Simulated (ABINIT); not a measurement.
# Run report: NaTlCl$_{2}$, effective mass calculation (part 1 of 3)

System: NaTlCl$_{2}$ (4 atoms in the cell).
Method: Kohn-Sham DFT of a periodic cell, RPBE, SG15 NC PBE v1.2, no spin polarisation (ABINIT 10.8.3).

The structure was made by swapping elements on the sites of another compound; it need not be a known phase.

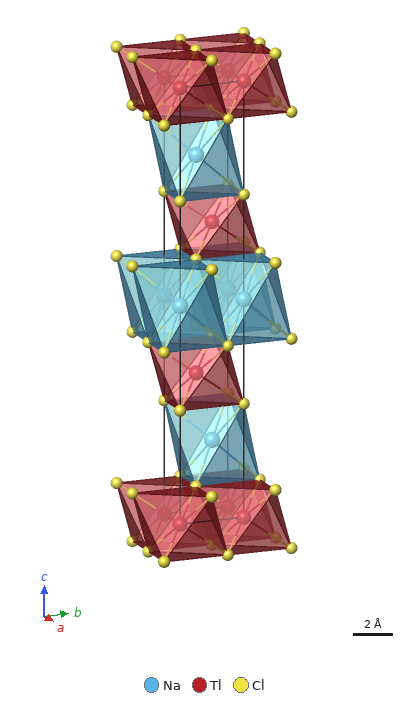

The input geometry (polyhedral view of the cell 3 times as large as that of the calculation, set on its symmetry axes, seen slightly off an axis; polyhedra are completed across the faces of the cell). An atom can appear more than once, as a periodic image.

## Input
```
# Datasets
ndtset 3

# Pseudopotentials
pp_dirpath "./"
pseudos "Na_ONCV_PBE-1.2.upf, Tl_ONCV_PBE-1.2.upf, Cl_ONCV_PBE-1.2.upf"

# Structure
acell 3*1.0 Angstrom
rprim
     2.1733697300     1.2547956000     7.5797569300
    -2.1733697300     1.2547956000     7.5797569300
     0.0000000000    -2.5095912000     7.5797569300
ntypat 3
znucl 11 81 17
natom 4
typat 1 2 3 3
xred
            1/2            1/2            1/2
            0.0            0.0            0.0
   0.2601800000   0.2601800000   0.2601800000
   0.7398200000   0.7398200000   0.7398200000

# Plane-wave basis
ecut 20.0

# Exchange and correlation
ixc 15

# Bands and occupations
occopt 1

# SCF cycle
nstep 80
diemac 6.0
diemix 0.5

# Output
iomode 3
prteig 0
prtebands 0

# Dataset 1: ground state
kptopt1 1
ngkpt1 4 4 4
nshiftk1 1
shiftk1 0.0 0.0 0.0
nband1 18
tolvrs1 1.0e-14
prtden1 1
prtwf1 0

# Datasets 2 and 3: the band edges
kptopt2 0
nkpt2 2
kpt2
  -0.4000000000 0.2000000000 0.0
  0.4000000000 0.4000000000 0.4000000000
istwfk2 2*1
nband2 24
getden2 1
kptopt3 0
nkpt3 2
kpt3
  -0.4000000000 0.2000000000 0.0
  0.4000000000 0.4000000000 0.4000000000
istwfk3 2*1
nband3 24
getden3 1

# Dataset 2: bands at fixed density
iscf2 -2
nbdbuf2 2
tolwfr2 1.0e-20
nstep2 200

# Dataset 3: effective masses
iscf3 -3
getwfk3 2
rfelfd3 2
rfdir3 1 1 1
nqpt3 1
qpt3 0.0 0.0 0.0
tolwfr3 1.0e-20
nbdbuf3 2
nstep3 200
efmas3 1
efmas_bands3 18 18 19 19
efmas_calc_dirs3 1
efmas_n_dirs3 5
efmas_dirs3
  1 0 0
  0 1 0
  0 0 1
  1 1 0
  1 1 1
efmas_ntheta3 40
prtwf3 0
prtden3 0
prtpot3 0
```

Hardware: 1 thread of Arm Neoverse V1, 24 GiB of memory available, shared host.

Launch command:
```bash
abinit run.abi > log 2>&1
```

## The program's output
```
.Version 10.8.3 of ABINIT
 DATASET    1 : space group R-3 m (#166); Bravais hR (rhombohedral)
================================================================================
 Values of the parameters that define the memory need for DATASET  1.
     intxc =       0    ionmov =       0      iscf =       7    lmnmax =       8
     lnmax =       8     mgfft =      64  mpssoang =       4    mqgrid =    3001
     natom =       4  nloc_mem =       1    nspden =       1   nspinor =       1
    nsppol =       1      nsym =      12    n1xccc =       0    ntypat =       3
    occopt =       1   xclevel =       2
       mpw =        3580          nfft =      262144          nkpt =          13
================================================================================
================================================================================

 DATASET    2 : space group R-3 m (#166); Bravais hR (rhombohedral)
================================================================================
 Values of the parameters that define the memory need for DATASET  2.
     intxc =       0    ionmov =       0      iscf =      -2    lmnmax =       8
     lnmax =       8     mgfft =      64  mpssoang =       4    mqgrid =    3001
     natom =       4  nloc_mem =       1    nspden =       1   nspinor =       1
    nsppol =       1      nsym =      12    n1xccc =       0    ntypat =       3
    occopt =       1   xclevel =       2
       mpw =        3584          nfft =      262144          nkpt =           2
================================================================================
================================================================================

 DATASET    3 : space group R-3 m (#166); Bravais hR (rhombohedral)
================================================================================
 Values of the parameters that define the memory need for DATASET  3 (RF).
     intxc =       0      iscf =      -3    lmnmax =      32     lnmax =       8
     mgfft =      64  mpssoang =       4    mqgrid =    3001     natom =       4
  nloc_mem =       1    nspden =       1   nspinor =       1    nsppol =       1
      nsym =      12    n1xccc =       0    ntypat =       3    occopt =       1
   xclevel =       2
      nfft =      262144          nkpt =           2
================================================================================
================================================================================

--------------------------------------------------------------------------------
------------- Echo of variables that govern the present computation ------------
--------------------------------------------------------------------------------
 -outvars: echo values of preprocessed input variables --------
            acell      1.8897261259E+00  1.8897261259E+00  1.8897261259E+00 Bohr
              amu      2.29897680E+01  2.04383300E+02  3.54527000E+01
           diemac      6.00000000E+00
           diemix      5.00000000E-01
             ecut      2.00000000E+01 Hartree
           getden1          0
           getden2          1
           getden3          1
           getwfk1          0
           getwfk2          0
           getwfk3          2
             iscf1          7
             iscf2         -2
             iscf3         -3
              ixc          15
           jdtset        1    2    3
           kptopt1          1
           kptopt2          0
           kptopt3          0
         kptrlatt        4    0    0      0    4    0      0    0    4
          kptrlen1     3.28565885E+01
          kptrlen2     3.00000000E+01
          kptrlen3     3.00000000E+01
            natom           4
            nband1         18
            nband2         24
            nband3         24
           nbdbuf1          0
           nbdbuf2          2
           nbdbuf3          2
           ndtset           3
            ngfft          64      64      64
             nkpt1         13
             nkpt2          2
             nkpt3          2
             nqpt1          0
             nqpt2          0
             nqpt3          1
            nstep1         80
            nstep2        200
            nstep3        200
             nsym          12
           ntypat           3
        optdriver1          0
        optdriver2          0
        optdriver3          1
           prtden1          1
           prtden2          1
           prtden3          0
        prtebands           0
           prteig           0
            prtwf1          0
            prtwf2          1
            prtwf3          0
           rfelfd1          0
           rfelfd2          0
           rfelfd3          2
            rprim      2.1733697300E+00  1.2547956000E+00  7.5797569300E+00
                      -2.1733697300E+00  1.2547956000E+00  7.5797569300E+00
                       0.0000000000E+00 -2.5095912000E+00  7.5797569300E+00
           shiftk1     0.00000000E+00  0.00000000E+00  0.00000000E+00
           shiftk2     5.00000000E-01  5.00000000E-01  5.00000000E-01
           shiftk3     5.00000000E-01  5.00000000E-01  5.00000000E-01
          spgroup         166
           tolvrs1     1.00000000E-14
           tolvrs2     0.00000000E+00
           tolvrs3     0.00000000E+00
           tolwfr1     0.00000000E+00
           tolwfr2     1.00000000E-20
           tolwfr3     1.00000000E-20
            typat      1  2  3  3
           useylm1          0
           useylm2          0
           useylm3          1
           xangst      0.0000000000E+00  0.0000000000E+00  1.1369635395E+01
                       0.0000000000E+00  0.0000000000E+00  0.0000000000E+00
                       2.1116428346E-17  1.6273662724E-16  5.9163034741E+00
                       1.0896576076E-16  6.8372061205E-18  1.6822967316E+01
            xcart      0.0000000000E+00  0.0000000000E+00  2.1485497048E+01
                       0.0000000000E+00  0.0000000000E+00  0.0000000000E+00
                       3.9904266331E-17  3.0752765613E-16  1.1180193244E+01
                       2.0591544493E-16  1.2920447034E-17  3.1790800852E+01
             xred      5.0000000000E-01  5.0000000000E-01  5.0000000000E-01
                       0.0000000000E+00  0.0000000000E+00  0.0000000000E+00
                       2.6018000000E-01  2.6018000000E-01  2.6018000000E-01
                       7.3982000000E-01  7.3982000000E-01  7.3982000000E-01
            znucl       11.00000   81.00000   17.00000

================================================================================

 chkinp: Checking input parameters for consistency, jdtset=   1.

 chkinp: Checking input parameters for consistency, jdtset=   2.

 chkinp: Checking input parameters for consistency, jdtset=   3.

================================================================================
== DATASET  1 ==================================================================

--- !DatasetInfo
iteration_state: {dtset: 1, }
dimensions: {natom: 4, nkpt: 13, mband: 18, nsppol: 1, nspinor: 1, nspden: 1, mpw: 3580, }
cutoff_energies: {ecut:  20.0, pawecutdg:  -1.0, }
electrons: {nelect:   3.60000000E+01, charge:   0.00000000E+00, occopt:   1.00000000E+00, tsmear:   1.00000000E-02, }
meta: {optdriver: 0, ionmov: 0, optcell: 0, iscf: 7, paral_kgb: 0, }
...

 Exchange-correlation functional for the present dataset will be:
  GGA: RPBE functional - ixc=15
  Hammer, L. B. Hansen, and J. K. Norskov, PRB 59, 7413 (1999)

 Real(R)+Recip(G) space primitive vectors, cartesian coordinates (Bohr,Bohr^-1):
 R(1)=  4.1070736  2.3712200 14.3236647  G(1)=  0.1217412  0.0702873  0.0232715
 R(2)= -4.1070736  2.3712200 14.3236647  G(2)= -0.1217412  0.0702873  0.0232715
 R(3)=  0.0000000 -4.7424401 14.3236647  G(3)=  0.0000000 -0.1405746  0.0232715
 Unit cell volume ucvol=  8.3696969E+02 bohr^3
 Angles (23,13,12)=  3.15906524E+01  3.15906524E+01  3.15906524E+01 degrees

 getcut: wavevector=  0.0000  0.0000  0.0000  ngfft=  64  64  64
         ecut(hartree)=     20.000   => boxcut(ratio)=   2.10731

--- Pseudopotential description ------------------------------------------------
- pspini: atom type   1  psp file is ./Na_ONCV_PBE-1.2.upf
  11.00000   9.00000  150105                  znucl, zion, pspdat
12 -101130 1 -1 602                           pspcod,pspxc,lmax,lloc,mmax
     nproj     2     2     0     0

- pspini: atom type   2  psp file is ./Tl_ONCV_PBE-1.2.upf
  81.00000  13.00000  150105                  znucl, zion, pspdat
12 -101130 3 -1 602                           pspcod,pspxc,lmax,lloc,mmax
     nproj     2     2     2     2

- pspini: atom type   3  psp file is ./Cl_ONCV_PBE-1.2.upf
  17.00000   7.00000  150415                  znucl, zion, pspdat
12 -101130 1 -1 602                           pspcod,pspxc,lmax,lloc,mmax
     nproj     2     2     0     0

   2.92228366E+03                                ecore*ucvol(ha*bohr**3)
--------------------------------------------------------------------------------

================================================================================

--- !BeginCycle
iteration_state: {dtset: 1, }
solver: {iscf: 7, nstep: 80, nline: 4, wfoptalg: 0, }
tolerances: {tolvrs: 1.00E-14, }
...

     iter   Etot(hartree)      deltaE(h)  residm     vres2
 ETOT  1  -120.01012703686    -1.200E+02 1.649E-01 2.326E+03
 ETOT  2  -121.01367820798    -1.004E+00 3.176E-02 1.194E+03
 ETOT  3  -121.02526099029    -1.158E-02 2.915E-04 6.824E+02
 ETOT  4  -121.03626555417    -1.100E-02 7.417E-05 7.045E+01
 ETOT  5  -121.03707676441    -8.112E-04 9.201E-06 8.446E+00
 ETOT  6  -121.03718172799    -1.050E-04 1.282E-06 2.993E-01
 ETOT  7  -121.03718362701    -1.899E-06 2.087E-08 1.209E-01
 ETOT  8  -121.03718557853    -1.952E-06 4.637E-08 1.496E-02
 ETOT  9  -121.03718595686    -3.783E-07 4.044E-09 6.146E-04
 ETOT 10  -121.03718597413    -1.727E-08 1.444E-10 1.827E-04
 ETOT 11  -121.03718597595    -1.823E-09 2.487E-11 1.168E-05
 ETOT 12  -121.03718597605    -1.035E-10 1.730E-12 3.050E-06
 ETOT 13  -121.03718597608    -2.842E-11 4.527E-13 1.950E-07
 ETOT 14  -121.03718597608    -1.791E-12 3.169E-14 9.975E-09
 ETOT 15  -121.03718597608    -1.720E-12 1.945E-15 2.293E-09
 ETOT 16  -121.03718597608     1.762E-12 2.889E-16 2.424E-10
 ETOT 17  -121.03718597609    -4.036E-12 3.785E-17 3.572E-11
 ETOT 18  -121.03718597608     3.126E-12 9.623E-19 1.297E-11
 ETOT 19  -121.03718597608     1.421E-14 1.134E-18 7.535E-13
 ETOT 20  -121.03718597608    -6.111E-13 1.475E-19 4.215E-14
 ETOT 21  -121.03718597609    -2.018E-12 3.130E-21 8.417E-15

 At SCF step   21       vres2   =  8.42E-15 < tolvrs=  1.00E-14 =>converged.

 Cartesian components of stress tensor (hartree/bohr^3)
  sigma(1 1)= -1.00399256E-04  sigma(3 2)=  0.00000000E+00
  sigma(2 2)= -1.00399264E-04  sigma(3 1)=  0.00000000E+00
  sigma(3 3)= -1.74041288E-05  sigma(2 1)=  0.00000000E+00

--- !ResultsGS
iteration_state: {dtset: 1, }
comment   : Summary of ground state results
lattice_vectors:
- [  4.1070736,   2.3712200,  14.3236647, ]
- [ -4.1070736,   2.3712200,  14.3236647, ]
- [  0.0000000,  -4.7424401,  14.3236647, ]
lattice_lengths: [  15.08834,   15.08834,   15.08834, ]
lattice_angles: [ 31.591,  31.591,  31.591, ] # degrees, (23, 13, 12)
lattice_volume:   8.3696969E+02
convergence: {deltae: -2.018E-12, res2:  8.417E-15, residm:  3.130E-21, diffor: null, }
etotal    :  -1.21037186E+02
entropy   :   0.00000000E+00
fermie    :   1.42673830E-02
cartesian_stress_tensor: # hartree/bohr^3
- [ -1.00399256E-04,   0.00000000E+00,   0.00000000E+00, ]
- [  0.00000000E+00,  -1.00399264E-04,   0.00000000E+00, ]
- [  0.00000000E+00,   0.00000000E+00,  -1.74041288E-05, ]
pressure_GPa:   2.1399E+00
xred      :
- [  5.0000E-01,   5.0000E-01,   5.0000E-01, Na]
- [  0.0000E+00,   0.0000E+00,   0.0000E+00, Tl]
- [  2.6018E-01,   2.6018E-01,   2.6018E-01, Cl]
- [  7.3982E-01,   7.3982E-01,   7.3982E-01, Cl]
cartesian_forces: # hartree/bohr
- [ -0.00000000E+00,  -0.00000000E+00,  -0.00000000E+00, ]
- [ -0.00000000E+00,  -0.00000000E+00,  -0.00000000E+00, ]
- [ -9.15373199E-18,  -2.38229195E-18,  -3.02951053E-02, ]
- [  9.15373199E-18,   2.38229195E-18,   3.02951053E-02, ]
force_length_stats: {min:   0.00000000E+00, max:   3.02951053E-02, mean:   1.51475526E-02, }
...

 Integrated electronic density in atomic spheres:
 ------------------------------------------------
 Atom  Sphere_radius  Integrated_density
    1        2.00000          7.89610051
    2        2.00000          9.33271798
    3        2.00000          5.07521832
    4        2.00000          5.07521832
================================================================================

 ----iterations are completed or convergence reached----

 Mean square residual over all n,k,spin=   81.895E-23; max=  31.304E-22
 reduced coordinates (array xred) for    4 atoms
       0.500000000000      0.500000000000      0.500000000000
       0.000000000000      0.000000000000      0.000000000000
       0.260180000000      0.260180000000      0.260180000000
       0.739820000000      0.739820000000      0.739820000000
 rms dE/dt=  3.0684E-01; max dE/dt=  4.3394E-01; dE/dt below (all hartree)
    1       0.000000000000      0.000000000000      0.000000000000
    2       0.000000000000      0.000000000000      0.000000000000
    3       0.433936930321      0.433936930321      0.433936930321
    4      -0.433936930321     -0.433936930321     -0.433936930321

 cartesian coordinates (angstrom) at end:
    1      0.00000000000000     0.00000000000000    11.36963539500000
    2      0.00000000000000     0.00000000000000     0.00000000000000
    3      0.00000000000000     0.00000000000000     5.91630347414220
    4      0.00000000000000     0.00000000000000    16.82296731585780

 cartesian forces (hartree/bohr) at end:
    1     -0.00000000000000    -0.00000000000000    -0.00000000000000
    2     -0.00000000000000    -0.00000000000000    -0.00000000000000
    3     -0.00000000000000    -0.00000000000000    -0.03029510529951
    4      0.00000000000000     0.00000000000000     0.03029510529951
 frms,max,avg= 1.2367925E-02 3.0295105E-02   0.000E+00  0.000E+00  0.000E+00 h/b

 cartesian forces (eV/Angstrom) at end:
    1     -0.00000000000000    -0.00000000000000    -0.00000000000000
    2     -0.00000000000000    -0.00000000000000    -0.00000000000000
    3     -0.00000000000000    -0.00000000000000    -1.55783694997047
    4      0.00000000000000     0.00000000000000     1.55783694997047
 frms,max,avg= 6.3598427E-01 1.5578369E+00   0.000E+00  0.000E+00  0.000E+00 e/A
 length scales=  1.889726125908  1.889726125908  1.889726125908 bohr
              =  1.000000000000  1.000000000000  1.000000000000 angstroms
 Fermi (or HOMO) energy (hartree) =   0.01427   Average Vxc (hartree)=  -0.26893
 Eigenvalues (hartree) for nkpt=  13  k points:
 kpt#   1, nband= 18, wtk=  0.01563, kpt=  0.0000  0.0000  0.0000 (reduced coord)
  -1.90088   -0.87033   -0.87033   -0.86905   -0.49829   -0.49075   -0.32984   -0.32984
  -0.32919   -0.32722   -0.32722   -0.15252   -0.05579   -0.05178   -0.05178   -0.04625
  -0.04625   -0.02233
 prteigrs : prtvol=0 or 1, do not print more k-points.

--- !EnergyTerms
iteration_state     : {dtset: 1, }
comment             : Components of total free energy in Hartree
kinetic             :  5.92097726088217E+01
hartree             :  3.59630498008977E+01
xc                  : -1.87218636455292E+01
Ewald energy        : -7.88449401143287E+01
psp_core            :  3.49150475694874E+00
local_psp           : -1.00435060313998E+02
non_local_psp       : -2.16996490688986E+01
total_energy        : -1.21037185976086E+02
total_energy_eV     : -3.29358961772192E+03
band_energy         : -1.52110663063793E+01
...

 Cartesian components of stress tensor (hartree/bohr^3)
  sigma(1 1)= -1.00399256E-04  sigma(3 2)=  0.00000000E+00
  sigma(2 2)= -1.00399264E-04  sigma(3 1)=  0.00000000E+00
  sigma(3 3)= -1.74041288E-05  sigma(2 1)=  0.00000000E+00

-Cartesian components of stress tensor (GPa)         [Pressure=  2.1399E+00 GPa]
- sigma(1 1)= -2.95384808E+00  sigma(3 2)=  0.00000000E+00
- sigma(2 2)= -2.95384834E+00  sigma(3 1)=  0.00000000E+00
- sigma(3 3)= -5.12047147E-01  sigma(2 1)=  0.00000000E+00
```

Time and hardware: the ABINIT run behind this (4 atoms in its input) took 2.7 min of wall time on one thread of Arm Neoverse V1. The machine was shared with other jobs, which can slow a run.
